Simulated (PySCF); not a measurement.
# CH19N5O, a solvent cluster: NMR shifts, part 2 of 2

PySCF 2.14.0. Atoms count from 0, parts from 1.

### Step 5. NMR shieldings: 1400 fs

The job: settings as JSON, then the geometry in Å.

```
{"job": {"kind": "nmr", "xc": "PBE0", "basis": "pcSseg-1", "pop": false}, "charge": 0, "multiplicity": 1, "parts": [{"atoms": "0-5", "charge": 0, "multiplicity": 1}, {"atoms": "6-9", "charge": 0, "multiplicity": 1}, {"atoms": "10-13", "charge": 0, "multiplicity": 1}, {"atoms": "14-17", "charge": 0, "multiplicity": 1}, {"atoms": "18-21", "charge": 0, "multiplicity": 1}, {"atoms": "22-25", "charge": 0, "multiplicity": 1}]}
C     -0.335667     5.113752     0.903290
O     -0.885324     4.551263    -0.306574
H      0.355285     5.966068     0.776788
H      0.139102     4.380696     1.421481
H     -1.103446     5.449571     1.480775
H     -1.718933     4.083600    -0.154718
N      1.446229     1.154585    -0.355735
H      2.344631     1.485844    -0.666739
H      0.858189     0.981212    -1.133543
H      0.981552     1.851907     0.154595
N      1.346307     2.283356    -5.370528
H      2.054516     3.084034    -5.340916
H      0.553702     2.651112    -4.784770
H      1.856499     1.519833    -4.849652
N     -0.433933    -4.107913    -1.115036
H     -0.060255    -3.267214    -0.619949
H      0.149185    -4.834439    -0.759747
H     -0.327110    -3.967997    -2.124304
N     -2.638113    -1.524164    -0.120325
H     -3.297308    -1.814185    -0.867997
H     -2.350457    -0.549512    -0.384585
H     -1.875603    -2.165267    -0.186183
N     -0.214549    -1.427734     3.740338
H     -0.777644    -0.595203     3.830159
H      0.726798    -0.965332     3.805217
H     -0.466693    -1.743177     2.811481
```

Method: GIAO PBE0/pcSseg-1 NMR shielding, non-relativistic, gas phase.

What it wrote:

```text
coarse grid: 19264 points
cycle   1  E = -397.7122602505  dE = -3.930e-01  |g| = 9.892e-01  |ddm| = 3.672e+00
cycle   2  E = -397.5937609808  dE =  1.185e-01  |g| = 1.276e+00  |ddm| = 1.422e+00
cycle   3  E = -397.9129230014  dE = -3.192e-01  |g| = 7.966e-02  |ddm| = 8.169e-01
cycle   4  E = -397.9137841544  dE = -8.612e-04  |g| = 4.107e-02  |ddm| = 5.759e-02
cycle   5  E = -397.9140849922  dE = -3.008e-04  |g| = 7.477e-03  |ddm| = 2.509e-02
cycle   6  E = -397.9140944401  dE = -9.448e-06  |g| = 1.952e-03  |ddm| = 4.735e-03
final grid: 179448 points
cycle   7  E = -397.9465176453  dE = -3.579e-05  |g| = 1.569e-02  |ddm| = 2.234e-02
cycle   8  E = -397.9464812438  dE =  3.640e-05  |g| = 2.097e-02  |ddm| = 2.042e-02
cycle   9  E = -397.9465662753  dE = -8.503e-05  |g| = 7.944e-04  |ddm| = 1.164e-02
cycle  10  E = -397.9465663799  dE = -1.046e-07  |g| = 2.844e-04  |ddm| = 6.310e-04
cycle  11  E = -397.9465663935  dE = -1.362e-08  |g| = 5.830e-05  |ddm| = 1.782e-04
cycle  12  E = -397.9465663942  dE = -6.524e-10  |g| = 2.161e-05  |ddm| = 4.632e-05
converged SCF energy = -397.9465663942

GIAO shielding tensors (ppm)
atom      isotropic    diamagn.    paramagn.     s11        s22        s33       span
  0 C      139.877     243.870    -103.993    105.593    118.428    195.611     90.019
  1 O      343.470     395.011     -51.542    295.158    315.035    420.216    125.058
  2 H       28.224      26.984       1.240     25.024     25.857     33.792      8.768
  3 H       29.984      35.213      -5.230     25.072     29.144     35.735     10.664
  4 H       29.847      29.772       0.075     25.759     27.461     36.321     10.562
  5 H       31.840      35.548      -3.708     23.870     27.341     44.307     20.437
  6 N      275.204     319.372     -44.168    233.717    295.590    296.306     62.589
  7 H       31.922      34.478      -2.556     26.151     26.637     42.977     16.826
  8 H       32.808      39.008      -6.200     27.266     27.610     43.550     16.284
  9 H       32.780      38.404      -5.624     26.541     26.869     44.930     18.388
 10 N      250.023     311.785     -61.762    217.005    261.944    271.120     54.115
 11 H       30.254      26.569       3.684     25.177     25.908     39.676     14.499
 12 H       30.334      33.643      -3.309     25.186     25.912     39.904     14.718
 13 H       30.399      34.177      -3.778     25.272     26.231     39.693     14.421
 14 N      259.345     318.756     -59.412    222.581    267.432    288.021     65.440
 15 H       31.009      37.571      -6.562     25.118     27.067     40.843     15.725
 16 H       31.584      30.795       0.789     25.277     26.506     42.969     17.691
 17 H       30.857      32.181      -1.323     24.961     26.781     40.828     15.867
 18 N      259.317     315.283     -55.967    219.928    273.660    284.362     64.434
 19 H       31.044      30.093       0.951     24.941     26.770     41.421     16.480
 20 H       30.958      36.004      -5.046     25.042     26.780     41.053     16.010
 21 H       31.223      35.606      -4.383     23.935     25.482     44.253     20.317
 22 N      265.499     314.958     -49.459    229.161    280.081    287.255     58.095
 23 H       32.239      33.749      -1.509     26.535     27.598     42.585     16.050
 24 H       30.668      32.515      -1.847     25.695     25.822     40.485     14.790
 25 H       31.330      35.668      -4.337     25.167     25.831     42.994     17.827
```

It took 46 s on 1 thread of Intel Xeon Platinum 8259CL at 2.50GHz, shared host; peak memory 0.99 GiB.

In short: δ C0 47.0, O1 -7.4, N10 17.7, N18 8.4, H2 3.49, H4 1.87 ppm.

### Step 6. NMR shieldings: 1700 fs

The job: settings as JSON, then the geometry in Å.

```
{"job": {"kind": "nmr", "xc": "PBE0", "basis": "pcSseg-1", "pop": false}, "charge": 0, "multiplicity": 1, "parts": [{"atoms": "0-5", "charge": 0, "multiplicity": 1}, {"atoms": "6-9", "charge": 0, "multiplicity": 1}, {"atoms": "10-13", "charge": 0, "multiplicity": 1}, {"atoms": "14-17", "charge": 0, "multiplicity": 1}, {"atoms": "18-21", "charge": 0, "multiplicity": 1}, {"atoms": "22-25", "charge": 0, "multiplicity": 1}]}
C     -0.998673     4.812855     1.051703
O      0.103781     5.473281     0.590550
H     -0.826236     4.472517     2.073358
H     -1.096355     3.778403     0.568866
H     -1.912297     5.467598     0.986182
H      0.141961     6.431812     0.905126
N      2.456102     1.233655    -0.108186
H      2.562161     0.191929    -0.006368
H      2.198308     1.592871     0.807359
H      1.637795     1.314969    -0.761023
N     -0.262151     3.327813    -4.484490
H      0.703006     3.621880    -4.395801
H     -0.816914     3.571556    -3.650042
H     -0.267564     2.368264    -4.640257
N     -0.508168    -4.214874    -3.599182
H      0.503611    -4.259278    -3.597687
H     -0.690888    -3.203631    -3.479945
H     -0.969865    -4.500328    -2.703247
N     -3.250264    -2.602840    -0.596799
H     -2.763393    -2.099832     0.198611
H     -3.849091    -1.864206    -0.952814
H     -3.927483    -3.186802    -0.000314
N     -1.140294    -2.214410     4.970846
H     -1.232220    -3.175473     5.265226
H     -0.194942    -1.888017     5.214551
H     -1.893157    -1.566471     5.331060
```

With the program's defaults for keys left out, this is: GIAO PBE0/pcSseg-1 NMR shielding, non-relativistic, gas phase.

What it wrote:

```text
coarse grid: 19264 points
cycle   1  E = -397.7109536136  dE = -4.826e-01  |g| = 9.906e-01  |ddm| = 3.644e+00
cycle   2  E = -397.5852188150  dE =  1.257e-01  |g| = 1.291e+00  |ddm| = 1.405e+00
cycle   3  E = -397.9127764960  dE = -3.276e-01  |g| = 7.149e-02  |ddm| = 8.122e-01
cycle   4  E = -397.9134375652  dE = -6.611e-04  |g| = 3.660e-02  |ddm| = 4.956e-02
cycle   5  E = -397.9136634396  dE = -2.259e-04  |g| = 7.765e-03  |ddm| = 2.256e-02
cycle   6  E = -397.9136743099  dE = -1.087e-05  |g| = 1.013e-03  |ddm| = 4.342e-03
cycle   7  E = -397.9136745025  dE = -1.926e-07  |g| = 4.017e-04  |ddm| = 9.182e-04
final grid: 179448 points
cycle   8  E = -397.9447601434  dE = -3.936e-05  |g| = 1.407e-02  |ddm| = 1.961e-02
cycle   9  E = -397.9447331681  dE =  2.698e-05  |g| = 1.846e-02  |ddm| = 1.790e-02
cycle  10  E = -397.9448000439  dE = -6.688e-05  |g| = 5.822e-04  |ddm| = 1.002e-02
cycle  11  E = -397.9448001021  dE = -5.827e-08  |g| = 2.773e-04  |ddm| = 5.495e-04
cycle  12  E = -397.9448001166  dE = -1.447e-08  |g| = 4.694e-05  |ddm| = 1.834e-04
cycle  13  E = -397.9448001170  dE = -3.650e-10  |g| = 2.228e-05  |ddm| = 3.956e-05
converged SCF energy = -397.9448001170

GIAO shielding tensors (ppm)
atom      isotropic    diamagn.    paramagn.     s11        s22        s33       span
  0 C      129.742     243.875    -114.134     98.856    109.293    181.076     82.220
  1 O      312.027     386.348     -74.320    246.653    283.818    405.611    158.958
  2 H       27.528      31.083      -3.555     23.752     25.940     32.892      9.141
  3 H       26.788      33.295      -6.507     23.822     25.288     31.255      7.433
  4 H       26.905      28.578      -1.673     22.840     24.918     32.957     10.117
  5 H       30.335      25.539       4.796     21.946     27.783     41.277     19.331
  6 N      257.119     317.477     -60.358    220.795    269.469    281.092     60.297
  7 H       30.685      34.261      -3.575     25.076     26.264     40.716     15.640
  8 H       31.151      35.003      -3.852     25.533     26.619     41.302     15.769
  9 H       30.577      36.053      -5.476     24.837     26.453     40.440     15.603
 10 N      270.614     313.844     -43.230    226.462    288.194    297.186     70.723
 11 H       31.507      31.571      -0.064     25.973     26.438     42.110     16.137
 12 H       30.940      33.432      -2.492     25.452     25.885     41.483     16.031
 13 H       32.843      36.240      -3.397     26.799     27.327     44.402     17.604
 14 N      263.493     322.345     -58.852    228.413    275.113    286.953     58.540
 15 H       31.497      34.249      -2.752     25.805     26.607     42.078     16.274
 16 H       31.469      38.144      -6.675     25.077     27.540     41.789     16.711
 17 H       30.232      32.493      -2.261     23.870     26.212     40.615     16.745
 18 N      256.688     314.387     -57.699    226.945    266.031    277.087     50.142
 19 H       30.619      36.778      -6.159     25.108     26.193     40.556     15.448
 20 H       31.650      32.795      -1.145     26.389     26.602     41.958     15.569
 21 H       30.231      26.930       3.301     24.824     25.941     39.927     15.104
 22 N      260.473     318.213     -57.740    216.142    278.737    286.540     70.398
 23 H       31.265      29.139       2.126     25.670     26.061     42.064     16.394
 24 H       30.907      32.305      -1.398     25.301     26.102     41.319     16.018
 25 H       29.966      29.065       0.901     24.713     25.489     39.695     14.982
```

It took 45 s on 1 thread of Intel Xeon Platinum 8259CL at 2.50GHz, shared host; peak memory 1.1 GiB.

In short: δ C0 57.2, O1 24.1, N18 11.0, N6 10.6, H3 4.93, H4 4.81 ppm.

### Step 7. Shielding tensors: 2000 fs

The job: settings as JSON, then the geometry in Å.

```
{"job": {"kind": "nmr", "xc": "PBE0", "basis": "pcSseg-1", "pop": false}, "charge": 0, "multiplicity": 1, "parts": [{"atoms": "0-5", "charge": 0, "multiplicity": 1}, {"atoms": "6-9", "charge": 0, "multiplicity": 1}, {"atoms": "10-13", "charge": 0, "multiplicity": 1}, {"atoms": "14-17", "charge": 0, "multiplicity": 1}, {"atoms": "18-21", "charge": 0, "multiplicity": 1}, {"atoms": "22-25", "charge": 0, "multiplicity": 1}]}
C      0.459032     5.142737     0.391019
O      0.104373     5.053873     1.752586
H      1.255094     5.967170     0.293691
H     -0.510367     5.427193    -0.102970
H      0.908731     4.238321    -0.140630
H      0.824560     5.347655     2.408397
N      1.716607     1.833637     0.836143
H      1.851016     2.597529     1.541014
H      1.062412     2.300399     0.202756
H      1.338791     1.047282     1.377993
N     -1.964664     4.300956    -3.529065
H     -1.243497     4.223027    -2.735372
H     -2.208537     5.219148    -3.479101
H     -2.742234     3.667789    -3.298540
N     -0.572611    -4.803779    -1.809161
H     -1.056748    -4.185945    -2.431257
H     -0.227577    -4.515708    -0.878306
H      0.090629    -5.359919    -2.209003
N     -3.988867    -2.971213     0.287594
H     -3.541510    -3.889038     0.395912
H     -3.923728    -2.568155    -0.608259
H     -3.465797    -2.323108     0.912556
N     -1.058400    -1.559219     3.031648
H     -0.885220    -2.199669     3.843908
H     -1.980724    -1.251970     3.130007
H     -0.922471    -2.157995     2.213256
```

Level: GIAO PBE0/pcSseg-1 NMR shielding, non-relativistic, gas phase.

What it wrote:

```text
coarse grid: 19264 points
cycle   1  E = -397.6930082072  dE = -4.190e-01  |g| = 1.010e+00  |ddm| = 3.668e+00
cycle   2  E = -397.5528220972  dE =  1.402e-01  |g| = 1.334e+00  |ddm| = 1.489e+00
cycle   3  E = -397.9012683476  dE = -3.484e-01  |g| = 9.273e-02  |ddm| = 8.898e-01
cycle   4  E = -397.9023247659  dE = -1.056e-03  |g| = 5.104e-02  |ddm| = 7.404e-02
cycle   5  E = -397.9027811865  dE = -4.564e-04  |g| = 6.702e-03  |ddm| = 3.170e-02
cycle   6  E = -397.9027891729  dE = -7.986e-06  |g| = 1.235e-03  |ddm| = 4.125e-03
final grid: 179448 points
cycle   7  E = -397.9359555405  dE = -3.888e-05  |g| = 1.471e-02  |ddm| = 2.084e-02
cycle   8  E = -397.9359239876  dE =  3.155e-05  |g| = 1.966e-02  |ddm| = 1.901e-02
cycle   9  E = -397.9359978203  dE = -7.383e-05  |g| = 8.838e-04  |ddm| = 1.090e-02
cycle  10  E = -397.9359979519  dE = -1.316e-07  |g| = 2.612e-04  |ddm| = 6.883e-04
cycle  11  E = -397.9359979640  dE = -1.211e-08  |g| = 4.725e-05  |ddm| = 1.817e-04
cycle  12  E = -397.9359979644  dE = -4.284e-10  |g| = 2.114e-05  |ddm| = 4.456e-05
converged SCF energy = -397.9359979644

GIAO shielding tensors (ppm)
atom      isotropic    diamagn.    paramagn.     s11        s22        s33       span
  0 C      123.021     235.305    -112.284     88.406    108.299    172.358     83.952
  1 O      306.839     389.564     -82.725    253.928    287.360    379.230    125.303
  2 H       26.436      23.413       3.023     22.179     25.254     31.875      9.696
  3 H       26.792      26.425       0.368     21.990     25.416     32.971     10.981
  4 H       26.895      31.485      -4.591     22.628     27.826     30.230      7.602
  5 H       29.700      28.041       1.659     22.700     26.092     40.309     17.609
  6 N      257.412     314.107     -56.695    219.135    267.639    285.463     66.329
  7 H       31.013      31.828      -0.815     24.302     28.134     40.604     16.303
  8 H       30.670      37.237      -6.567     23.716     27.432     40.860     17.144
  9 H       30.392      35.414      -5.022     24.536     24.836     41.803     17.267
 10 N      263.089     315.308     -52.219    225.031    267.148    297.087     72.056
 11 H       30.458      35.614      -5.156     24.109     26.092     41.172     17.063
 12 H       33.294      30.301       2.993     26.751     28.374     44.757     18.006
 13 H       30.861      33.150      -2.289     25.100     26.531     40.953     15.853
 14 N      276.035     310.557     -34.522    223.101    294.683    310.321     87.219
 15 H       31.165      34.035      -2.870     25.137     26.601     41.758     16.621
 16 H       30.800      34.777      -3.978     24.306     26.589     41.504     17.198
 17 H       33.494      31.601       1.893     26.634     27.137     46.712     20.077
 18 N      265.051     318.416     -53.364    225.161    274.569    295.424     70.262
 19 H       30.853      31.077      -0.224     25.585     26.107     40.867     15.282
 20 H       32.183      36.154      -3.970     26.705     26.885     42.961     16.256
 21 H       31.478      36.403      -4.925     25.196     26.568     42.670     17.474
 22 N      265.081     313.486     -48.405    226.981    274.692    293.570     66.589
 23 H       30.860      28.068       2.792     25.073     26.072     41.435     16.362
 24 H       32.430      33.844      -1.414     26.784     27.571     42.936     16.151
 25 H       31.337      35.868      -4.532     25.811     26.451     41.747     15.936
```

Wall time 45 s (1 thread of Intel Xeon Platinum 8259CL at 2.50GHz, shared host); peak memory 0.98 GiB.

In short: δ C0 63.9, O1 29.2, N6 10.3, N10 4.6, H2 5.28, H3 4.92 ppm.

### Step 8. Run by run: NMR shifts

Shifts (ppm) of some atoms, chosen among heavy atoms and hydrogens apart, with basis size and wall time:

```csv
frame,C0,H7,H9,O1,N6,N10,N14,functions,time
500 fs,52.8,1.13,-1.78,6.7,14.5,9.5,8.2,214,54 s
800 fs,51.5,-1.43,0.39,-1.4,7.0,-9.8,2.3,214,51 s
1100 fs,58.0,2.60,2.36,24.7,16.2,4.3,-3.1,214,48 s
1400 fs,47.0,-0.20,-1.06,-7.4,-7.5,17.7,8.4,214,46 s
1700 fs,57.2,1.03,1.14,24.1,10.6,-2.9,4.2,214,45 s
2000 fs,63.9,0.70,1.33,29.2,10.3,4.6,-8.3,214,45 s
```

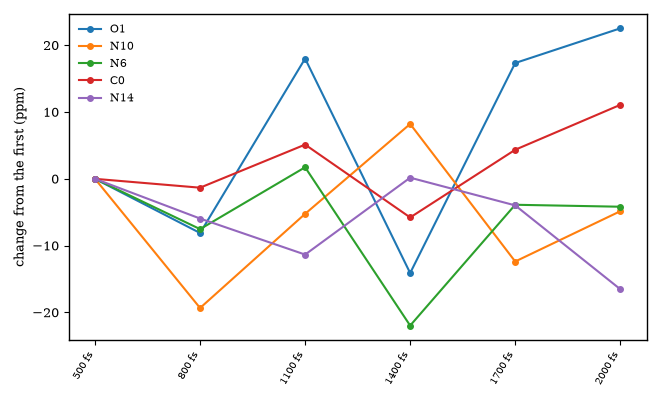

How five of the tabulated atoms move from run to run.

### Step 9. Results

What follows sums up all 2 parts.

| quantity | value |
| --- | --- |
| ¹³C shifts against TMS (PBE0/pcSseg-1, 500 fs) | 52.8 ppm |
| ¹H shifts against TMS (PBE0/pcSseg-1, 500 fs) | 3.66, 3.28, 3.23, 2.15, 1.99, 1.20, 1.14, 1.13, 1.02, 0.99, 0.45, 0.24, 0.22, -0.23 ppm and more |
| ¹⁷O shifts against H2O (PBE0/pcSseg-1, 500 fs) | 6.7 ppm |
| ¹⁵N shifts against NH3 (PBE0/pcSseg-1, 500 fs) | 14.5, 9.5, 8.2, 3.7, 0.6 ppm |
| range of the shift of O1 | -7.4 to 29.2 ppm |

**Reading.** Shifts at one fixed geometry are not the observed spectrum, which averages over the motion. In the first frame run (500 fs): The widest tensor belongs to O1: span 105 ppm, with a paramagnetic part of -72 ppm. In ppm, O1 moves most: its shift spreads over 36.6 ppm, from -7.4 (1400 fs) to 29.2 (2000 fs).
